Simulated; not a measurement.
**CClFInN: frequency calculation**

- system: CClFInN, SMILES N#[C][In]([F])[Cl]
- method: HF/3-21G, RHF

The geometry was optimised with HF/3-21G. Figures and captions count atoms from 1; the log counts them from 0 in places.

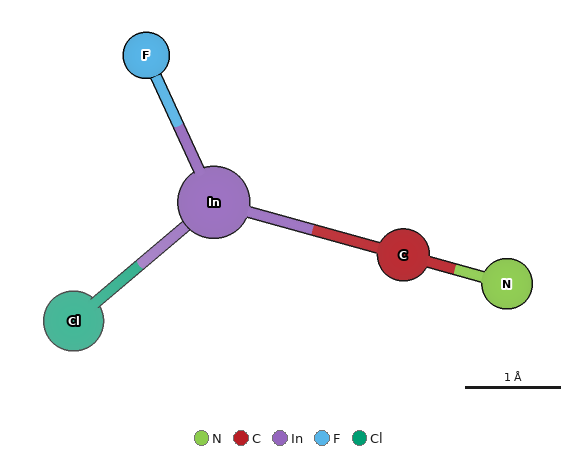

**Figure 1.** The input geometry (ball-and-stick view, seen at a tilt). Sticks mark near contacts.

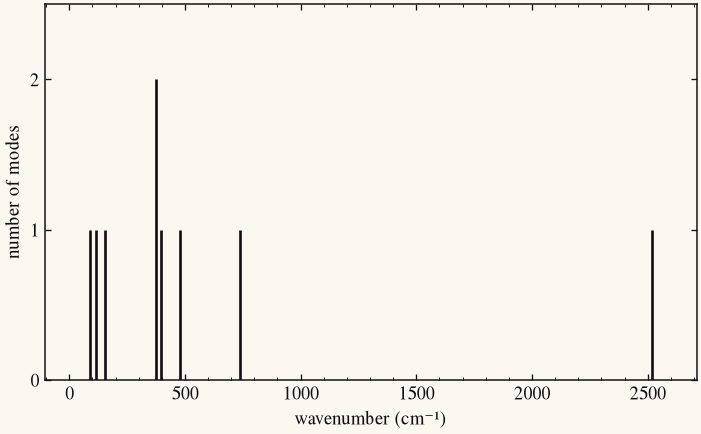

**Figure 2.** Harmonic vibrational wavenumbers from the force constants; neighbouring modes closer than 11 cm⁻¹ are counted in one stick. 9 modes from 89 to 2517 cm⁻¹, none imaginary.

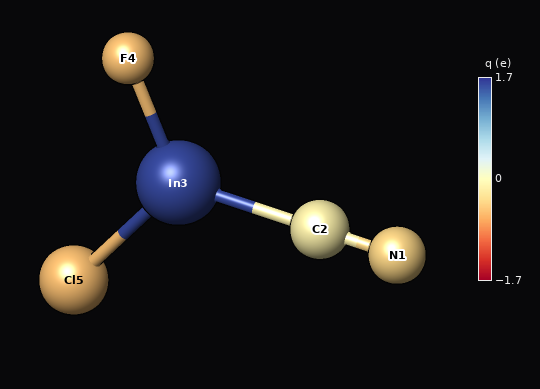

**Figure 3.** Mulliken charges, as the colour of each atom (ball-and-stick view, seen at a tilt; atoms are numbered from 1 in the order of the input; Mulliken charges depend strongly on the basis). By element: N −0.40, C −0.13, In +1.59, F −0.53 and Cl −0.54 e.

These pictures come from the run below.

The input:
```yaml
crystal:
  periodic: [false, false, false]
  atoms:
    - {symbol: "N", position_ang: [-1.389279, 1.467169, 1.640060]}
    - {symbol: C, position_ang: [-0.786446, 0.792857, 0.939176]}
    - {symbol: In, position_ang: [0.317585, -0.437304, -0.345663]}
    - {symbol: F, position_ang: [0.433007, -2.303498, -0.031761]}
    - {symbol: Cl, position_ang: [1.475133, 0.407075, -2.243311]}
basis:
  gaussian: {orbitals: 3-21G.json}
hamiltonian: {xc: hf}
phonons: {temperatures: {t_min: 298.15, t_max: 298.15, t_step: 1}}
```

Launched with:
```bash
dft run input.yaml --threads 1 --pin off --max-ram 3480MiB --events-out events.jsonl --progress --plain --runs-dir runs
```

What the program printed:
```
Functional definition: HF
  name "HF"
  exchange = exact_x
  correlation = 0
985 factors; integrals over basis functions are off by at most 9.9e-5 eV
mean field evaluation 1: about -173147.8375 eV, gradient 4.0e1 eV
mean field evaluation 2: about -173147.9719 eV, gradient 4.0e1 eV
mean field evaluation 4: about -173151.6013 eV, gradient 3.8e0 eV
mean field evaluation 8: about -173151.6652 eV, gradient 4.2e-1 eV
mean field -173151.66615405 eV, -6363.2063647466 hartree, gradient 4.9e-5 eV, S^2 0.000000; 0 other end points of the search recorded, 0 dependent functions left out
the calculation of the forces begins
reference -173151.66615405 eV, -6363.2063647466 hartree; 44, 44 occupied and 29, 29 virtual orbitals, 985 factors
these checks for a lower state are left out or cut short: stability, starts, cluster_reference, orbital_swaps, neighbouring_geometries, increment
985 factors; integrals over basis functions are off by at most 9.8e-5 eV
mean field evaluation 16: about -173151.4966 eV, gradient 1.2e-3 eV
mean field -173151.66586164 eV, -6363.2063540007 hartree, gradient 3.3e-6 eV, S^2 0.000000; 0 other end points of the search recorded, 0 dependent functions left out
[... from here on the field's lines of each further geometry are left out, up to the last ...]
the calculation of the forces begins
reference -173151.66614931 eV, -6363.2063645724 hartree; 44, 44 occupied and 29, 29 virtual orbitals, 985 factors
these checks for a lower state are left out or cut short: stability, starts, cluster_reference, orbital_swaps, neighbouring_geometries, increment
985 factors; integrals over basis functions are off by at most 9.9e-5 eV
mean field -173151.66615002 eV, -6363.2063645985 hartree, gradient 3.3e-6 eV, S^2 0.000000; 0 other end points of the search recorded, 0 dependent functions left out
the calculation of the forces begins
reference -173151.66615002 eV, -6363.2063645985 hartree; 44, 44 occupied and 29, 29 virtual orbitals, 985 factors
Total energy: -173151.66615405 eV, -6363.2063647466 hartree
Atom 0 at    -1.389279     1.467169     1.640060 Å, force     0.000197    -0.000318    -0.000204 eV/Å
Atom 1 at    -0.786446     0.792857     0.939176 Å, force    -0.000000     0.000127    -0.000032 eV/Å
Atom 2 at     0.317585    -0.437304    -0.345663 Å, force    -0.000018    -0.000076     0.000046 eV/Å
Atom 3 at     0.433007    -2.303498    -0.031761 Å, force    -0.000155     0.000065     0.000208 eV/Å
Atom 4 at     1.475133     0.407075    -2.243311 Å, force    -0.000024     0.000201    -0.000017 eV/Å
Dipole moment:    -0.016606    -0.164136     0.066440 e Å
Vibrations: 88.74 115.00 154.26 371.20 378.80 396.17 477.68 737.37 2517.18 cm⁻¹, zero-point energy 0.324615 eV
```

Summary:

- outcome: converged
- total energy: −6363.206365 hartree
- basis functions: 73
- largest force: 0.000 eV/Å
- zero-point energy: 0.011929 hartree
- dipole moment: 0.85 D
- wavenumbers, lowest and highest: 89 and 2517 cm⁻¹
- hardware: 1 thread of Intel Xeon @ 2.50GHz (Skylake/Cascade Lake), 16 GiB of memory available, shared host
- wall time: 56 s
- peak memory: 0.19 GiB
